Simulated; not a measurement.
**Run report: ZrNH6O3F, geometry relaxation (part 2 of 2)**

The same run, continued: ZrNH6O3F; RKS B3LYP/def2-SVP. The input holds or restrains some coordinates. It belongs to a series of runs on one base structure; here: pulled along the bonds that form and break, towards end B.

Geometry of the input (Å):
```
Zr 0.0000  0.0000  0.0000
F  0.0000  0.0000  2.3300
O  1.9520  0.0000  -0.6893
H  2.2684  -0.9521  -0.8060
O  -0.9750  1.6891  -0.6893
H  -1.9328  1.4584  -0.9117
O  -0.9750  -1.6891  -0.6893
H  -1.4296  -2.1548  0.0831
N  1.3164  1.9852  0.7915
H  2.1729  1.8447  1.3999
H  1.0157  2.9640  0.5173
H  0.7522  1.1344  1.9863
```

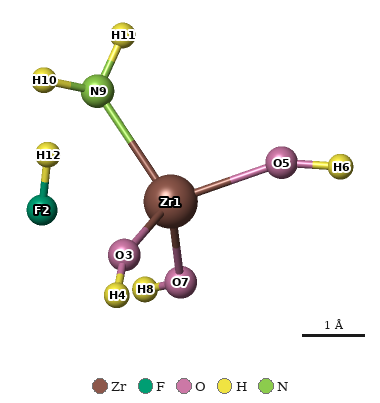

The geometry at step 14 of the log (ball-and-stick view, seen at a tilt; atoms are numbered from 1 in the order of the input).

Trajectory as extended XYZ, continued:
```
12
Properties=species:S:1:pos:R:3:forces:R:3 step=7 energy=-11724.58429
Zr    0.2825    0.3684   -0.3103    0.4954   0.8067   0.2424
F    -0.0008   -0.0341    2.8355   -0.0486  -0.0354  -0.1421
O     1.9465   -0.2254   -1.1964   -0.4292  -0.1087   0.0903
H     2.2162   -1.1448   -1.3355    0.0019   0.1648  -0.1214
O    -0.9516    1.5894   -1.2563    0.0340  -0.4534   0.1030
H    -1.9018    1.4285   -1.3668    0.2207   0.0949  -0.1310
O    -0.7680   -1.2873   -0.1322    0.1085   0.3102   0.4723
H    -1.2729   -1.9511    0.3540    0.1412   0.1251  -0.1055
N     1.1779    1.9111    0.9326    0.6172  -0.9983   0.2689
H     2.2137    1.9400    1.1364   -1.3716  -0.0242  -0.2586
H     0.8309    2.8731    0.9361    0.0313  -0.1110   0.0508
H     0.3926    0.8119    2.7253    0.1992   0.2292  -0.4691
12
Properties=species:S:1:pos:R:3:forces:R:3 step=8 energy=-11724.75028
Zr    0.3042    0.3975   -0.3184    0.3596   0.6177   0.4671
F    -0.0474   -0.0767    2.8087   -0.2093  -0.3814  -0.0047
O     1.8985   -0.2235   -1.2807   -0.1620  -0.2644   0.0382
H     2.1853   -1.1296   -1.4723   -0.0293   0.2800  -0.0642
O    -0.9094    1.5475   -1.3451   -0.2204  -0.2538   0.0341
H    -1.8578    1.4196   -1.5073    0.3077   0.0973  -0.0827
O    -0.7429   -1.2289   -0.0028    0.1234   0.2637   0.2300
H    -1.2202   -1.8799    0.5234    0.1085   0.1147  -0.0380
N     1.1759    1.9024    0.9885   -0.4516  -0.9721  -0.1003
H     2.1843    1.9462    1.1694   -0.2086  -0.0039  -0.0152
H     0.8135    2.8580    1.0165    0.0196  -0.0919   0.0359
H     0.3814    0.7471    2.7426    0.3622   0.5941  -0.5001
12
Properties=species:S:1:pos:R:3:forces:R:3 step=9 energy=-11724.82787
Zr    0.3165    0.4243   -0.3282    0.3747   0.6562   0.5004
F    -0.0733   -0.1528    2.7836   -0.1130  -0.2026   0.0942
O     1.8642   -0.2233   -1.3373   -0.0780  -0.2993   0.0325
H     2.1614   -1.1115   -1.5855   -0.0324   0.2894  -0.0210
O    -0.8938    1.5184   -1.4108   -0.2266  -0.1896   0.0531
H    -1.8304    1.4066   -1.6334    0.2768   0.0898  -0.0447
O    -0.7137   -1.1621    0.1276    0.0577   0.1317  -0.0243
H    -1.1623   -1.7997    0.6909    0.0867   0.1019   0.0316
N     1.1770    1.9023    1.0196   -0.7972  -1.0216  -0.2631
H     2.1731    1.9367    1.2257    0.1123   0.0170   0.0482
H     0.8150    2.8566    1.0664    0.0215  -0.0566   0.0366
H     0.3316    0.6843    2.7039    0.3176   0.4837  -0.4436
12
Properties=species:S:1:pos:R:3:forces:R:3 step=10 energy=-11724.88343
Zr    0.3078    0.4168   -0.3415    0.5180   0.8283   0.3166
F    -0.0966   -0.1486    2.7654   -0.1989  -0.3489   0.2197
O     1.8220   -0.2618   -1.3646   -0.0046  -0.1830   0.0346
H     2.1897   -1.0808   -1.7190   -0.0546   0.1797   0.0039
O    -0.9016    1.4726   -1.4473   -0.1876  -0.0653   0.0343
H    -1.8043    1.4530   -1.7899    0.2076   0.0200  -0.0033
O    -0.7125   -1.1393    0.1907   -0.0545  -0.0754   0.0216
H    -1.0980   -1.7132    0.8587    0.0413   0.0608   0.0303
N     1.1784    1.8857    0.9999   -0.7162  -0.8506  -0.0221
H     2.1524    1.9287    1.2963    0.0869  -0.0558  -0.0615
H     0.7728    2.8059    1.1882   -0.0045  -0.0974  -0.0869
H     0.3551    0.6608    2.6857    0.3673   0.5877  -0.4872
12
Properties=species:S:1:pos:R:3:forces:R:3 step=11 energy=-11724.89632
Zr    0.3004    0.4247   -0.3121    0.4661   0.7501   0.2693
F    -0.1584   -0.2456    2.7700   -0.0967  -0.1895   0.2675
O     1.7985   -0.2699   -1.3314    0.0994  -0.1863  -0.0575
H     2.1876   -1.0217   -1.7930   -0.0647   0.1641   0.0511
O    -0.9039    1.4583   -1.4291   -0.3421   0.0192  -0.1384
H    -1.7471    1.4701   -1.9029    0.3045   0.0077   0.1174
O    -0.7156   -1.1187    0.2625   -0.2146  -0.3299   0.2193
H    -1.0569   -1.6454    1.0007    0.1796   0.2869  -0.2450
N     1.1704    1.8854    1.0394   -0.4136  -0.5459  -0.0321
H     2.1757    1.9682    1.2386   -0.2762  -0.1609  -0.0666
H     0.7889    2.8358    1.1552    0.0174  -0.4060  -0.0325
H     0.3255    0.5386    2.6245    0.3408   0.5904  -0.3524
12
Properties=species:S:1:pos:R:3:forces:R:3 step=12 energy=-11724.93614
Zr    0.2774    0.4031   -0.3226    0.4829   0.8455   0.3785
F    -0.1040   -0.2766    2.7709   -0.1446  -0.3014   0.3005
O     1.7897   -0.3024   -1.3054    0.0516  -0.1086  -0.1216
H     2.1951   -0.9469   -1.8939   -0.0242   0.0778   0.0669
O    -0.9284    1.4429   -1.4272   -0.0876  -0.0180  -0.1126
H    -1.6697    1.4932   -2.0386    0.0713   0.0163   0.0537
O    -0.7563   -1.1345    0.2716   -0.0844  -0.0966   0.1666
H    -0.9950   -1.5070    1.1311    0.0507   0.0723  -0.1300
N     1.1415    1.8608    1.0400   -0.6212  -1.0580  -0.1373
H     2.1405    1.9125    1.2475   -0.0476  -0.0217  -0.0131
H     0.7499    2.7913    1.1916   -0.0114  -0.0245  -0.0106
H     0.3244    0.5435    2.6575    0.3645   0.6170  -0.4410
12
Properties=species:S:1:pos:R:3:forces:R:3 step=13 energy=-11724.95253
Zr    0.2459    0.4118   -0.3289    0.3583   0.6614   0.1880
F     0.0664   -0.3805    2.7580   -0.0411  -0.3072   0.3453
O     1.7530   -0.3500   -1.2864   -0.0933   0.0829   0.1047
H     2.2125   -0.9395   -1.8885   -0.0039  -0.0041   0.0159
O    -0.9086    1.4347   -1.5084    0.1460  -0.0810   0.1448
H    -1.6055    1.5422   -2.1582   -0.0374   0.0061  -0.0377
O    -0.8491   -1.0743    0.3107    0.0154   0.0991  -0.0395
H    -0.9771   -1.4243    1.2004   -0.0019   0.0136   0.0047
N     1.0781    1.8556    1.0705   -0.6308  -1.0654  -0.2810
H     2.0801    1.9245    1.2468    0.0417   0.0054   0.0278
H     0.6799    2.7860    1.1972   -0.0098   0.0331   0.0113
H     0.3894    0.4937    2.7092    0.2568   0.5560  -0.4841
12
Properties=species:S:1:pos:R:3:forces:R:3 step=14 energy=-11724.97214
Zr    0.2175    0.4097   -0.3361    0.3985   0.7682   0.2349
F     0.2337   -0.4801    2.7412    0.1381   0.4427   0.2297
O     1.7401   -0.3728   -1.2464   -0.0109  -0.0467  -0.0118
H     2.2377   -0.9378   -1.8454   -0.0724   0.0707   0.1069
O    -0.8984    1.4337   -1.5465   -0.0736  -0.0473  -0.0728
H    -1.5743    1.5758   -2.2185    0.1537  -0.0315   0.1491
O    -0.9266   -1.0268    0.3371   -0.0067   0.0525   0.2068
H    -0.9898   -1.3624    1.2448    0.0223   0.0626  -0.1945
N     1.0387    1.8646    1.0592   -0.6161  -1.0548  -0.2258
H     2.0379    1.9298    1.2596   -0.0219  -0.0175   0.0078
H     0.6402    2.7950    1.1911   -0.0069  -0.0061  -0.0064
H     0.4085    0.4511    2.6823    0.0959  -0.1927  -0.4239
12
Properties=species:S:1:pos:R:3:forces:R:3 step=15 energy=-11724.99613
Zr    0.1958    0.4324   -0.3500    0.3730   0.6982   0.3450
F     0.3929   -0.5534    2.6894    0.0711   0.3105   0.2320
O     1.7250   -0.3943   -1.2125   -0.0854   0.0263   0.0422
H     2.2358   -0.9746   -1.7829   -0.0340   0.0313   0.0667
O    -0.8921    1.4477   -1.5956    0.0788  -0.1042   0.0856
H    -1.5542    1.5941   -2.2752    0.0211   0.0023   0.0141
O    -0.9744   -0.9632    0.3685   -0.0024   0.1321   0.0717
H    -0.9890   -1.3203    1.2685    0.0335   0.0377  -0.1189
N     0.9890    1.8766    1.0725   -0.5781  -1.0085  -0.3270
H     1.9851    1.9261    1.2948   -0.0387   0.0003   0.0034
H     0.6041    2.8174    1.1775    0.0152  -0.0598   0.0117
H     0.4474    0.3914    2.6674    0.1459  -0.0662  -0.4266
12
Properties=species:S:1:pos:R:3:forces:R:3 step=16 energy=-11725.03857
Zr    0.1710    0.4596   -0.3494    0.3592   0.8609   0.3190
F     0.5457   -0.6587    2.6150    0.0619  -0.1489   0.1338
O     1.6957   -0.4334   -1.1445   -0.0291  -0.0026   0.0383
H     2.2153   -1.0326   -1.6852   -0.0011   0.0073   0.0477
O    -0.8692    1.4509   -1.6463    0.0264  -0.0696   0.0112
H    -1.5037    1.5878   -2.3532    0.0143   0.0238   0.0041
O    -1.0805   -0.8368    0.4034   -0.0135  -0.0533   0.2061
H    -0.9575   -1.2427    1.2759   -0.0501   0.0262  -0.1088
N     0.9343    1.9001    1.0876   -0.4372  -1.0669  -0.3282
H     1.9325    1.9897    1.2860   -0.0282   0.0179  -0.0006
H     0.5087    2.8169    1.2339   -0.0019  -0.0507   0.0366
H     0.5729    0.2791    2.5993    0.0994   0.4559  -0.3590
12
Properties=species:S:1:pos:R:3:forces:R:3 step=17 energy=-11725.04201
Zr    0.1391    0.4796   -0.3969    0.5101   0.7239   0.8776
F     0.6803   -0.6969    2.5175    0.0322  -0.4486   0.1762
O     1.6829   -0.4656   -1.0906   -0.0873  -0.0232  -0.0544
H     2.2274   -1.0964   -1.5687   -0.0160   0.0470   0.0657
O    -0.8658    1.4632   -1.7227    0.0429  -0.1041   0.0188
H    -1.4956    1.6117   -2.4270   -0.0950   0.0814  -0.1296
O    -1.1487   -0.7334    0.4483    0.0164   0.1446  -0.2010
H    -0.9496   -1.1804    1.2804    0.0069  -0.0694   0.1288
N     0.9110    1.8844    1.0725   -0.7094  -0.3655  -0.1138
H     1.9097    2.0402    1.2429   -0.1859  -0.0184  -0.0577
H     0.4054    2.7396    1.3779    0.3900  -0.6119  -0.2652
H     0.6691    0.2339    2.5889    0.0951   0.6443  -0.4455
12
Properties=species:S:1:pos:R:3:forces:R:3 step=18 energy=-11725.08389
Zr    0.1039    0.5295   -0.3653    0.4586   0.5502   0.5593
F     0.7728   -0.8055    2.4485    0.0042  -0.4447   0.0882
O     1.6401   -0.4302   -1.0428    0.0107  -0.0356   0.0052
H     2.2072   -1.0909   -1.4494   -0.0471   0.0622   0.0578
O    -0.8622    1.4119   -1.7883    0.0006   0.0012   0.0835
H    -1.4405    1.5653   -2.5358   -0.0323   0.0605  -0.0632
O    -1.1988   -0.6464    0.4945   -0.0460   0.0414   0.0019
H    -1.0121   -1.1339    1.3095    0.0083  -0.0157  -0.0019
N     0.8855    1.9135    1.1196   -0.3840  -0.9962  -0.4302
H     1.8875    2.1088    1.1784   -0.0643   0.0174   0.0085
H     0.3914    2.7306    1.4822    0.0152  -0.0411  -0.0043
H     0.7905    0.1271    2.4714    0.0760   0.8005  -0.3048
12
Properties=species:S:1:pos:R:3:forces:R:3 step=19 energy=-11725.07334 accepted=F
Zr    0.0831    0.5234   -0.3809    0.3182   0.6089   0.7646
F     0.8343   -0.8672    2.4102    0.0918   0.3114   0.0417
O     1.6367   -0.4612   -0.9896    0.0528  -0.1425  -0.0958
H     2.2267   -1.1351   -1.3483   -0.1750   0.2138   0.1267
O    -0.8526    1.4318   -1.8134   -0.0037  -0.1008   0.0411
H    -1.4137    1.6194   -2.5685    0.0350   0.0459   0.0212
O    -1.2597   -0.5900    0.5178    0.1714  -0.0364   0.1014
H    -1.0475   -1.1003    1.3195   -0.0485   0.1423  -0.2125
N     0.8418    1.9211    1.1056   -0.2790  -0.9841  -0.4265
H     1.8339    2.1684    1.1419   -0.0971   0.0418  -0.0181
H     0.3136    2.6996    1.5119    0.0856  -0.1781  -0.0627
H     0.9687    0.0700    2.4164   -0.1515   0.0780  -0.2810
12
Properties=species:S:1:pos:R:3:forces:R:3 step=20 energy=-11725.09744
Zr    0.0979    0.5113   -0.3700    0.3970   0.6698   0.6157
F     0.8064   -0.8242    2.4313   -0.0107  -0.3685   0.0569
O     1.6373   -0.4632   -1.0157    0.0030  -0.0245  -0.0196
H     2.2252   -1.1340   -1.3711   -0.0252   0.0403   0.0294
O    -0.8584    1.4276   -1.7791   -0.0321  -0.0434  -0.0100
H    -1.4204    1.6425   -2.5259    0.0354   0.0351   0.0168
O    -1.2284   -0.6289    0.5030   -0.0125   0.0154   0.0250
H    -1.0332   -1.1399    1.3021   -0.0029   0.0051  -0.0102
N     0.8742    1.9119    1.1016   -0.3493  -1.1031  -0.4437
H     1.8585    2.1839    1.1234   -0.0291   0.0035   0.0085
H     0.3335    2.6849    1.4889   -0.0197   0.0231   0.0296
H     0.8728    0.1079    2.4340    0.0462   0.7471  -0.2983
```

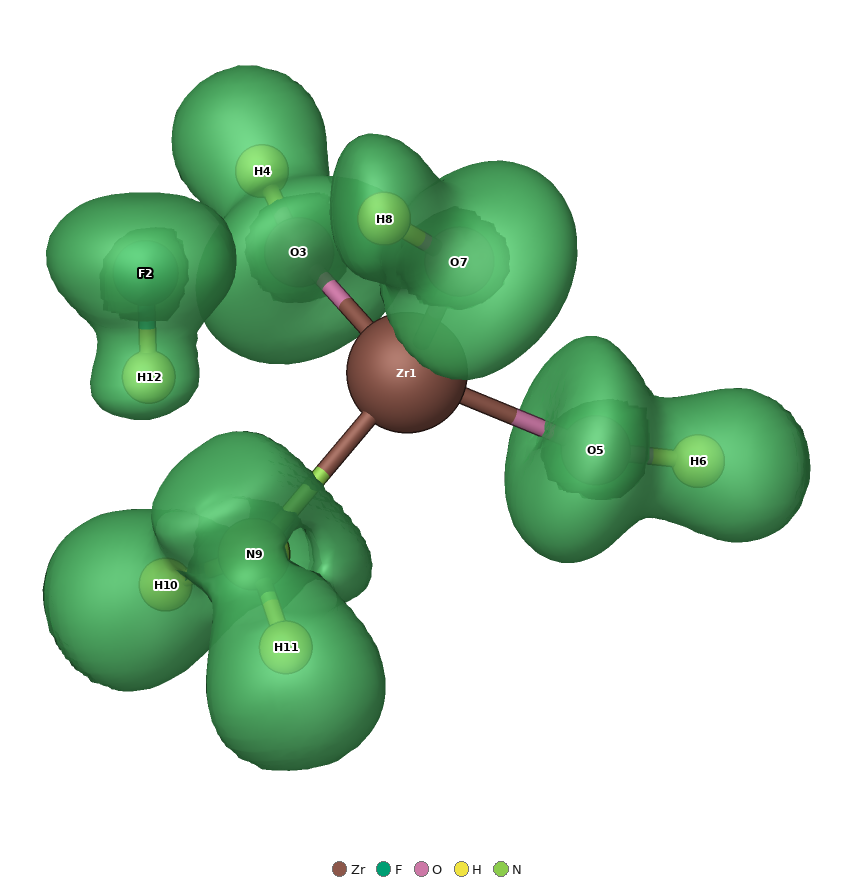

Isosurface of the ELF at 0.75 (green), seen at an oblique angle. Only the valence region is drawn (cores and ρ < 0.01 e/Å³ removed). Values along some short contacts: Zr1···F2 (3.18 Å): the ELF is only about 0 between them. Zr–O (1.93 Å): the ELF peaks at about 0.80 in the valence shell of O, 0.5 Å from its nucleus, and drops to about 0.20 between the two atoms.

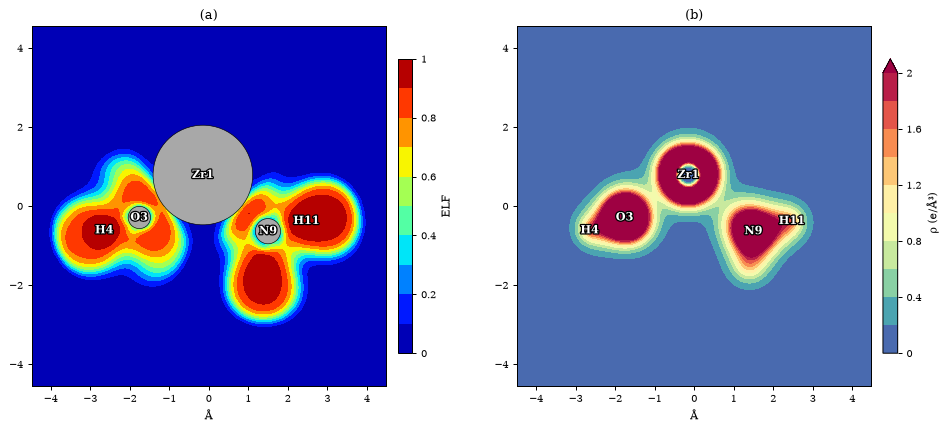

(a) electron localisation function; (b) total electron density on the plane of atoms O3, Zr1 and N9. Grey discs, where drawn, cover atomic cores. Zr–O (1.93 Å): ρ is about 0.86 e/Å³ halfway; the ELF peaks at about 0.80 in the valence shell of O, 0.5 Å from its nucleus, and drops to about 0.20 between the two atoms. Zr–N (2.17 Å): ρ is about 0.61 e/Å³ halfway; the ELF peaks at about 0.90 in the valence shell of N, 0.7 Å from its nucleus, and is about 0.25 at the midpoint.

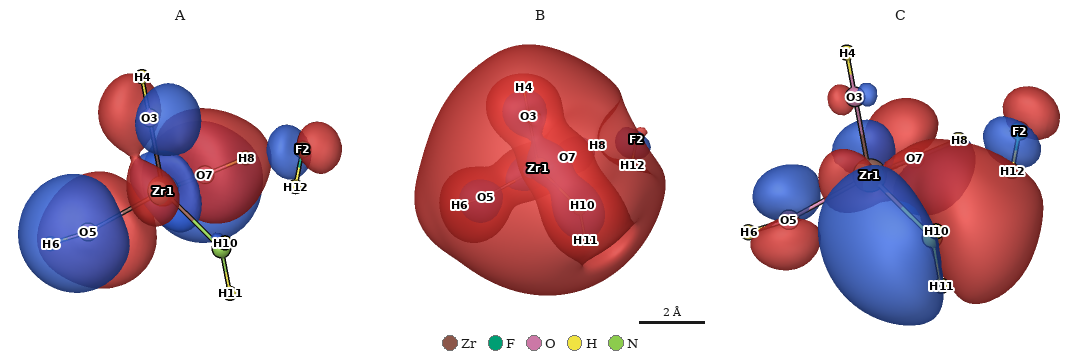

Three frontier orbitals at ±0.04 Å⁻³ᐟ² (blue and red are the two phases). A is the HOMO−1 (−8.19 eV). C is the HOMO (−6.72 eV). B is the LUMO (−0.32 eV). It lies mainly on Zr1 (55 %). The HOMO–LUMO gap is 6.40 eV between the orbital energies.

Key numbers:

- outcome: converged under the restraints of the input
- total energy: −11725.0978 eV
- mean-field energy: −11725.0978 eV
- largest force (length of the vector) at the end, held atoms and coordinates included: 1.239 eV/Å
- wall time: 64 s (CPU time 4 min)
- peak memory: 0.34 GiB

Hardware: 4 threads of Arm Neoverse V1. The host was shared with other jobs. The program was a development build.
